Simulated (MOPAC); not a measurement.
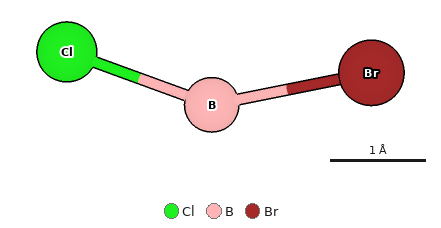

**Figure 1.** The structure as given in the input (ball-and-stick view, seen at a tilt). Bond lengths as drawn: B–Br 1.85 Å and B–Cl 1.69 Å.

**Frequency calculation of BBrCl**

The run: frequency calculation of BBrCl, multiplicity 2, SMILES Cl[B]Br. Method and program: PM6-DH+, unrestricted, dispersion DH+ (MOPAC 23.2.5).

The geometry was optimised with PM6-DH+.

Input file (input.mop):
```
THERMO CHARGE=0 FORCE DOUBLET PM6-DH+ THREADS=1 AUX(PRECISION=6)
job BBrCl

Cl    -0.266267 +1     1.687611 +1     0.042036 +1
B     -0.234097 +1     0.007411 +1    -0.125548 +1
Br     0.607639 +1    -1.609424 +1     0.164528 +1
```

Launched with:
```bash
mopac input.mop
```

Log:
```
MOPAC v23.2.5
PM6-DH+ CALCULATION RESULTS

 *  PM6-DH+    - CORRECT DISPERSION AND HYDROGEN BOND TERMS USING PM6-DH+
 *  DOUBLET    - SPIN STATE DEFINED AS A DOUBLET
 *
 *
 *
 *                 CHARGE ON SYSTEM = 0
 *
 *
 *
 *  FORCE      - FORCE CALCULATION SPECIFIED
 *  THREADS=1  - MULTI-THREADING NOT USED
 *  AUX        - OUTPUT AUXILIARY INFORMATION
 *  THERMO     - THERMODYNAMIC QUANTITIES TO BE CALCULATED
THERMO CHARGE=0 FORCE DOUBLET PM6-DH+ THREADS=1 AUX(PRECISION=6)
 job BBrCl

   ATOM   CHEMICAL          X               Y               Z
  NUMBER   SYMBOL      (ANGSTROMS)     (ANGSTROMS)     (ANGSTROMS)

     1      Cl         -0.26626700  *   1.68761100  *   0.04203600  *
     2       B         -0.23409700  *   0.00741100  *  -0.12554800  *
     3      Br          0.60763900  *  -1.60942400  *   0.16452800  *

          CARTESIAN COORDINATES

    NO.       ATOM           X           Y           Z

     1        Cl         -0.2663      1.6876      0.0420
     2         B         -0.2341      0.0074     -0.1255
     3        Br          0.6076     -1.6094      0.1645

 "Third-Generation Hydrogen-Bonding Corrections for Semiempirical QM Methods and Force Fields"

           Empirical Formula: Cl B Br  =     3 atoms

      MOLECULAR POINT GROUP   :   Cs

 DOUBLET STATE CALCULATION

          UHF CALCULATION, NO. OF ALPHA ELECTRONS =    9
                           NO. OF BETA  ELECTRONS =    8

          HEAT OF FORMATION =     -12.232084 KCALS/MOLE

          CARTESIAN COORDINATE DERIVATIVES

   NUMBER  ATOM         X            Y            Z

     1      Cl      0.001251     0.004055    -0.000001
     2       B      0.000391    -0.007036    -0.000000
     3      Br     -0.001650     0.002978    -0.000001

 DIPOLE           X         Y         Z       TOTAL
 POINT-CHG.    -0.533    -0.671     0.000     0.857
 HYBRID        -0.160     0.566     0.000     0.588
 SUM           -0.693    -0.105     0.000     0.701

          GRADIENT NORM =   0.00890

          MOLECULAR WEIGHT =  126.17

          ROTATIONAL CONSTANTS IN CM(-1)

          A =    8.25195030   B =    0.05782984   C =    0.05742738

           PRINCIPAL MOMENTS OF INERTIA IN UNITS OF 10**(-40)*GRAM-CM**2

          A =        3.3923   B =      484.0538   C =      487.4461

          ORIENTATION OF MOLECULE IN FORCE CALCULATION

    NO.       ATOM         X         Y         Z

     1         Cl      -2.2249   -0.5874    0.0000
     2          B      -0.5361   -0.5874    0.0000
     3         Br       1.0597    0.3401    0.0000

    FIRST DERIVATIVES WILL BE USED IN THE CALCULATION OF SECOND DERIVATIVES

          ESTIMATED TIME TO COMPLETE CALCULATION =        0.14 SECONDS

    FOR POINT-GROUP Cs   THERE ARE   2 UNIQUE SYMMETRY FUNCTIONS.

 STEP:   1 TIME =     0.01 SECS, INTEGRAL =      0.01 TIME LEFT: 172799.99
 STEP:   2 TIME =     0.00 SECS, INTEGRAL =      0.01 TIME LEFT: 172799.99
 STEP:   3 TIME =     0.01 SECS, INTEGRAL =      0.02 TIME LEFT: 172799.98
 STEP:   4 TIME =     0.01 SECS, INTEGRAL =      0.02 TIME LEFT: 172799.98
 STEP:   5 TIME =     0.00 SECS, INTEGRAL =      0.02 TIME LEFT: 172799.98
 STEP:   6 TIME =     0.02 SECS, INTEGRAL =      0.04 TIME LEFT: 172799.96
 STEP:   7 TIME =     0.01 SECS, INTEGRAL =      0.05 TIME LEFT: 172799.95
 STEP:   8 TIME =     0.01 SECS, INTEGRAL =      0.05 TIME LEFT: 172799.95
 STEP:   9 TIME =     0.01 SECS, INTEGRAL =      0.06 TIME LEFT: 172799.94

(To convert to Hartree/Bohr^2, multiply by (10^(-21) x N x a0^2)/(4.184 x 627.51) =  0.0642)

           FORCE MATRIX IN MILLIDYNES/ANGSTROM

                 Cl  1       B  2      Br  3
 ------------------------------------------
    Cl    1   3.645376
     B    2   3.588302   5.779260
    Br    3   0.127645   2.511331   2.570976

          HEAT OF FORMATION =     -12.232084 KCALS/MOLE

          ZERO POINT ENERGY       2.252 KCAL/MOL

           NORMAL COORDINATE ANALYSIS (Total motion = 1 Angstrom)

   Root No.       1         2         3

                 1 A'      2 A'      3 A'

                 165.6     393.0    1016.6

           1   -0.2205    0.2804   -0.1579
           2   -0.1635   -0.0045   -0.0002
           3    0.0000    0.0000   -0.0000
           4   -0.2147    0.0127    0.7848
           5    0.5587    0.5724    0.1568
           6   -0.0000   -0.0000    0.0000
           7    0.1269   -0.1262   -0.0361
           8   -0.0030   -0.0754   -0.0211
           9    0.0000    0.0000    0.0000

           MASS-WEIGHTED COORDINATE ANALYSIS (NORMAL COORDINATES)

   Root No.       1         2         3

                 1 A'      2 A'      3 A'

                 165.6     393.0    1016.6

           1   -0.4692    0.5882   -0.3334
           2   -0.3479   -0.0095   -0.0005
           3    0.0000    0.0000   -0.0000
           4   -0.2522    0.0148    0.9153
           5    0.6564    0.6629    0.1829
           6   -0.0000   -0.0000    0.0000
           7    0.4053   -0.3972   -0.1145
           8   -0.0097   -0.2375   -0.0669
           9    0.0000    0.0000    0.0000

          DESCRIPTION OF VIBRATIONS

 VIBRATION          1    1A'         ATOM PAIR     ENERGY CONTRIBUTION    RADIAL
 FREQUENCY           165.64         B 2 -- Br3         +65.9% (133.3%)      6.2%
 TRANSITION DIPOLE   0.3504         Cl1 -- B 2         +34.1% ( 95.9%)      4.5%
 TRAVEL (Ang.)       0.2135
 REDUCED MASS        8.9286
 EFFECTIVE MASS     42.0608
 FORCE CONSTANT      0.1443

 VIBRATION          2    2A'         ATOM PAIR     ENERGY CONTRIBUTION    RADIAL
 FREQUENCY           393.04         B 2 -- Br3         +51.9% ( 83.6%)     66.7%
 TRANSITION DIPOLE   1.2653         Cl1 -- B 2         +48.1% ( 80.4%)     42.1%
 TRAVEL (Ang.)       0.1310
 REDUCED MASS       10.0031
 EFFECTIVE MASS     30.0649
 FORCE CONSTANT      0.9105

 VIBRATION          3    3A'         ATOM PAIR     ENERGY CONTRIBUTION    RADIAL
 FREQUENCY          1016.57         Cl1 -- B 2         +54.8% ( 98.3%)     97.9%
 TRANSITION DIPOLE   7.5141         B 2 -- Br3         +45.2% ( 89.2%)     91.9%
 TRAVEL (Ang.)       0.0875
 REDUCED MASS        8.6679
 EFFECTIVE MASS     13.5756
 FORCE CONSTANT      5.2776

      SYMMETRY NUMBER FOR POINT-GROUP Cs  =  1

          SYSTEM IS A GROUND STATE

 job BBrCl

          MOLECULE IS NOT LINEAR

          THERE ARE  3 GENUINE VIBRATIONS IN THIS SYSTEM
          THIS THERMODYNAMICS CALCULATION IS LIMITED TO
          MOLECULES WHICH HAVE NO INTERNAL ROTATIONS

                    CALCULATED THERMODYNAMIC PROPERTIES
                                          *
   TEMP. (K)   PARTITION FUNCTION   H.O.F.    ENTHALPY  HEAT CAPACITY ENTROPY
                                   KCAL/MOL   CAL/MOLE    CAL/K/MOL  CAL/K/MOL

 298.00  VIB.     0.2153D+01                   606.4358     3.7281     3.5585
         ROT.     0.3192D+05                   888.2803     2.9808    23.5898
         INT.     0.6870D+05                  1494.7161     6.7089    27.1483
         TRA.     0.1370D+28                  1480.4672     4.9680    40.4086
         TOT.                      -12.232    2975.1832    11.6769    67.5569

 200.00  VIB.     0.1528D+01                   279.1966     2.9006     2.2379
         ROT.     0.1755D+05                   596.1613     2.9808    22.4011
         INT.     0.2680D+05                   875.3579     5.8814    24.6390
         TRA.     0.7533D+27                   993.6021     4.9680    38.4275
         TOT.                      -13.338    1868.9600    10.8494    63.0665

 210.00  VIB.     0.1582D+01                   308.7055     3.0004     2.3819
         ROT.     0.1888D+05                   625.9693     2.9808    22.5465
         INT.     0.2987D+05                   934.6748     5.9812    24.9284
         TRA.     0.8105D+27                  1043.2822     4.9680    38.6699
         TOT.                      -13.229    1977.9570    10.9492    63.5983

 220.00  VIB.     0.1639D+01                   339.1891     3.0957     2.5236
         ROT.     0.2024D+05                   655.7774     2.9808    22.6852
         INT.     0.3318D+05                   994.9665     6.0765    25.2088
         TRA.     0.8691D+27                  1092.9623     4.9680    38.9010
         TOT.                      -13.119    2087.9288    11.0445    64.1098

 230.00  VIB.     0.1698D+01                   370.6058     3.1871     2.6633
         ROT.     0.2164D+05                   685.5855     2.9808    22.8177
         INT.     0.3674D+05                  1056.1913     6.1679    25.4810
         TRA.     0.9290D+27                  1142.6424     4.9680    39.1218
         TOT.                      -13.008    2198.8337    11.1359    64.6028

 240.00  VIB.     0.1759D+01                   402.9186     3.2749     2.8008
         ROT.     0.2307D+05                   715.3935     2.9808    22.9446
         INT.     0.4057D+05                  1118.3121     6.2557    25.7454
         TRA.     0.9902D+27                  1192.3226     4.9680    39.3333
         TOT.                      -12.897    2310.6347    11.2238    65.0786

 250.00  VIB.     0.1822D+01                   436.0940     3.3596     2.9362
         ROT.     0.2452D+05                   745.2016     2.9808    23.0662
         INT.     0.4467D+05                  1181.2956     6.3404    26.0025
         TRA.     0.1053D+28                  1242.0027     4.9680    39.5361
         TOT.                      -12.784    2423.2983    11.3084    65.5385

 260.00  VIB.     0.1887D+01                   470.1014     3.4414     3.0696
         ROT.     0.2601D+05                   775.0097     2.9808    23.1832
         INT.     0.4907D+05                  1245.1111     6.4222    26.2527
         TRA.     0.1117D+28                  1291.6828     4.9680    39.7309
         TOT.                      -12.670    2536.7939    11.3902    65.9837

 270.00  VIB.     0.1954D+01                   504.9124     3.5204     3.2009
         ROT.     0.2752D+05                   804.8177     2.9808    23.2956
         INT.     0.5377D+05                  1309.7302     6.5012    26.4966
         TRA.     0.1182D+28                  1341.3629     4.9680    39.9184
         TOT.                      -12.556    2651.0930    11.4692    66.4150

 280.00  VIB.     0.2023D+01                   540.5003     3.5968     3.3304
         ROT.     0.2907D+05                   834.6258     2.9808    23.4041
         INT.     0.5880D+05                  1375.1261     6.5776    26.7344
         TRA.     0.1248D+28                  1391.0430     4.9680    40.0991
         TOT.                      -12.441    2766.1691    11.5456    66.8335

 290.00  VIB.     0.2094D+01                   576.8396     3.6707     3.4579
         ROT.     0.3064D+05                   864.4339     2.9808    23.5087
         INT.     0.6416D+05                  1441.2735     6.6515    26.9665
         TRA.     0.1315D+28                  1440.7231     4.9680    40.2734
         TOT.                      -12.325    2881.9966    11.6195    67.2400

 300.00  VIB.     0.2167D+01                   613.9061     3.7422     3.5835
         ROT.     0.3224D+05                   894.2419     2.9808    23.6097
         INT.     0.6987D+05                  1508.1480     6.7230    27.1932
         TRA.     0.1384D+28                  1490.4032     4.9680    40.4419
         TOT.                      -12.209    2998.5512    11.6910    67.6351

 310.00  VIB.     0.2243D+01                   651.6761     3.8114     3.7074
         ROT.     0.3386D+05                   924.0500     2.9808    23.7074
         INT.     0.7595D+05                  1575.7261     6.7922    27.4148
         TRA.     0.1454D+28                  1540.0833     4.9680    40.6048
         TOT.                      -12.091    3115.8094    11.7602    68.0196

 320.00  VIB.     0.2320D+01                   690.1270     3.8784     3.8294
         ROT.     0.3551D+05                   953.8580     2.9808    23.8021
         INT.     0.8241D+05                  1643.9851     6.8592    27.6315
         TRA.     0.1525D+28                  1589.7634     4.9680    40.7625
         TOT.                      -11.974    3233.7485    11.8272    68.3940

 330.00  VIB.     0.2400D+01                   729.2364     3.9431     3.9498
         ROT.     0.3719D+05                   983.6661     2.9808    23.8938
         INT.     0.8927D+05                  1712.9026     6.9240    27.8436
         TRA.     0.1597D+28                  1639.4435     4.9680    40.9154
         TOT.                      -11.855    3352.3461    11.8920    68.7589

 340.00  VIB.     0.2482D+01                   768.9828     4.0058     4.0684
         ROT.     0.3889D+05                  1013.4742     2.9808    23.9828
         INT.     0.9655D+05                  1782.4569     6.9866    28.0512
         TRA.     0.1670D+28                  1689.1236     4.9680    41.0637
         TOT.                      -11.736    3471.5806    11.9546    69.1149

 350.00  VIB.     0.2566D+01                   809.3448     4.0663     4.1854
         ROT.     0.4062D+05                  1043.2822     2.9808    24.0692
         INT.     0.1043D+06                  1852.6270     7.0471    28.2546
         TRA.     0.1744D+28                  1738.8037     4.9680    41.2077
         TOT.                      -11.616    3591.4308    12.0151    69.4623

 360.00  VIB.     0.2653D+01                   850.3018     4.1248     4.3008
         ROT.     0.4238D+05                  1073.0903     2.9808    24.1532
         INT.     0.1124D+06                  1923.3921     7.1056    28.4540
         TRA.     0.1819D+28                  1788.4838     4.9680    41.3476
         TOT.                      -11.495    3711.8760    12.0736    69.8016

 370.00  VIB.     0.2742D+01                   891.8336     4.1813     4.4146
         ROT.     0.4415D+05                  1102.8984     2.9808    24.2348
         INT.     0.1211D+06                  1994.7320     7.1621    28.6494
         TRA.     0.1895D+28                  1838.1639     4.9680    41.4838
         TOT.                      -11.374    3832.8959    12.1301    70.1332

 380.00  VIB.     0.2833D+01                   933.9205     4.2358     4.5268
         ROT.     0.4596D+05                  1132.7064     2.9808    24.3143
         INT.     0.1302D+06                  2066.6269     7.2166    28.8412
         TRA.     0.1973D+28                  1887.8440     4.9680    41.6162
         TOT.                      -11.253    3954.4710    12.1846    70.4574

 390.00  VIB.     0.2926D+01                   976.5432     4.2884     4.6375
         ROT.     0.4778D+05                  1162.5145     2.9808    24.3918
         INT.     0.1398D+06                  2139.0577     7.2692    29.0293
         TRA.     0.2051D+28                  1937.5242     4.9680    41.7453
         TOT.                      -11.131    4076.5818    12.2372    70.7746

 400.00  VIB.     0.3022D+01                  1019.6830     4.3392     4.7468
         ROT.     0.4963D+05                  1192.3226     2.9808    24.4672
         INT.     0.1500D+06                  2212.0055     7.3200    29.2140
         TRA.     0.2131D+28                  1987.2043     4.9680    41.8711
         TOT.                      -11.008    4199.2098    12.2880    71.0851

   *: NOTE: HEATS OF FORMATION ARE RELATIVE TO THE
            ELEMENTS IN THEIR STANDARD STATE AT 298K
              (=  Standard Enthalpy of Formation).

            Hvib:  Zero-point energy is not included.
                   frequencies of less than zero cm-1 are not included.
            Hrot = (3/2)RT
            Htra = (3/2)RT + pV = (5/2)RT

            Heat capacity is Cp, not Cv

           FORCE CONSTANT IN CARTESIAN COORDINATES (Millidynes/A)

    ATOM   CHEMICAL       X               Y               Z
   NUMBER   SYMBOL  FORCE CONSTANT  FORCE CONSTANT  FORCE CONSTANT

      1      Cl        3.642625        0.069240        0.002646
      2       B        5.525472        0.728009        0.009503
      3      Br        1.997925        0.627880        0.001411

 *                    *
 * JOB ENDED NORMALLY *
 *                    *

 TOTAL JOB TIME:             0.09 SECONDS

 == MOPAC DONE ==
```

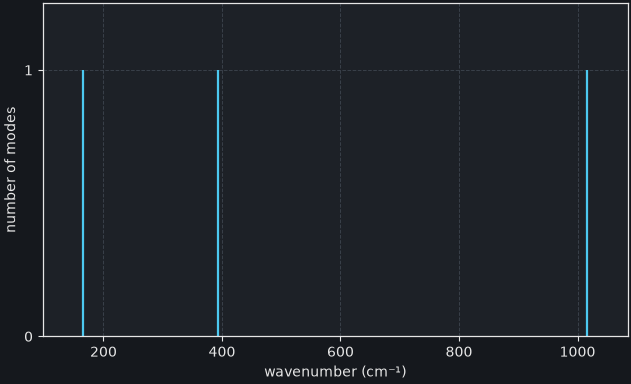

**Figure 2.** Harmonic vibrational wavenumbers from the force constants; neighbouring modes closer than 4 cm⁻¹ are counted in one stick. 3 modes from 166 to 1017 cm⁻¹, none imaginary.

Summary:

```csv
quantity,value
outcome,converged
heat of formation,−12.23 kcal/mol
basis functions,22
zero-point energy,0.003589 hartree
"wavenumbers, lowest and highest",166 and 1017 cm⁻¹
hardware,"1 thread of Arm Neoverse V1, 24 GiB of memory available, shared host"
peak memory,0.082 GiB
```

Notes:

MOPAC's energies along a path are heats of formation.
